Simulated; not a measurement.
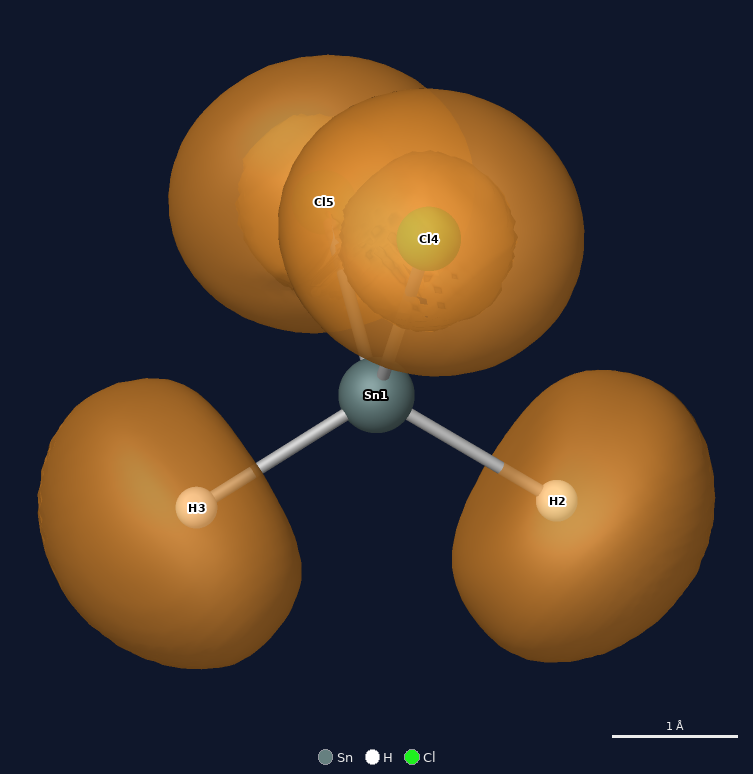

Figure 1: Cl2H2Sn. Isosurface of the ELF at 0.8 (orange), seen at an oblique angle. Only the valence region is drawn (cores and ρ < 0.01 e/Å³ removed).

Core potentials replace the inner electrons of Sn.

Computed with RKS PBE-D4/def2-SVP.

Input

```
crystal:
  periodic: [false, false, false]
  atoms:
    - { symbol: Sn, position_ang: [0.005278, 0.008359, -0.011667] }
    - { symbol: H, position_ang: [0.382616, -1.598219, 0.345306] }
    - { symbol: H, position_ang: [1.350054, -0.423183, -0.938033] }
    - { symbol: Cl, position_ang: [-2.032394, 0.428006, -1.10255] }
    - { symbol: Cl, position_ang: [0.294446, 1.585037, 1.706844] }
basis:
  gaussian: { orbitals: def2-SVP }
hamiltonian:
  xc: pbe
  dispersion: d4
relax:
  f_tol: 0.03
  max_steps: 50
output:
  orbitals: {}
```

Run with:

```sh
dft run input.yaml --threads 1 --pin off --max-ram 2048MiB --backend cpu --events-out ev --progress --plain --runs-dir out
```

The fields are those of the relaxed geometry.

Q: What do the ELF domains correspond to?

A: The surface consists of two regions around hydrogen nuclei and two regions wrapped around Cl (the valence shell of each).

Values along some short contacts:
Sn–Cl (2.36 Å): the ELF peaks at about 0.80 in the valence shell of Cl, 0.8 Å from its nucleus, and drops to about 0.15 between the two atoms. Sn–H (1.72 Å): the ELF climbs to about 1 towards the hydrogen.

The PBE-D4/def2-SVP relaxation behind this (5 atoms in its input) took 13 s on one thread (processor not recorded). The program was a development build.
